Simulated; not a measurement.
# Neighbours in SnI₂, shell by shell

SnI₂ (space group Pmmn, No. 59); a = 4.400 Å, b = 8.156 Å and c = 7.560 Å. This is the relaxed structure, by r²SCAN.

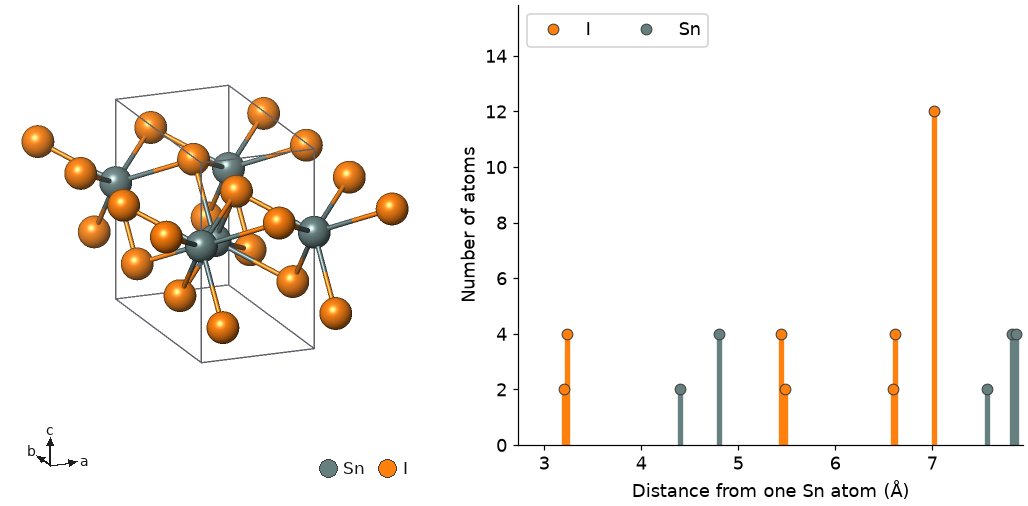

Counting outward from one Sn, the atoms come in shells: 2 I at 3.21 Å, 4 I at 3.23 Å, 2 Sn at 4.40 Å and 4 Sn at 4.80 Å. These are the distances at which a pair distribution function of the crystal peaks. The nearest other Sn atoms lie 4.40 Å away, 1.37 times as far as the first shell.

| distance (Å) | element | atoms |
| --- | --- | --- |
| 3.209 | I | 2 |
| 3.234 | I | 4 |
| 4.400 | Sn | 2 |
| 4.801 | Sn | 4 |
| 5.445 | I | 4 |
| 5.482 | I | 2 |
| 6.594 | I | 2 |
| 6.618 | I | 4 |
| 7.019 | I | 12 |
| 7.560 | Sn | 2 |
| 7.823 | Sn | 4 |
| 7.859 | Sn | 4 |

The structure was constructed for the calculation and doesn't come from an experiment.

The run (cell relaxation, r2SCAN, SnI2, 6 atoms, k-mesh 6×4×4, cutoff 500 eV) took 2.6 min on 4 threads of Arm Neoverse V1, shared host.
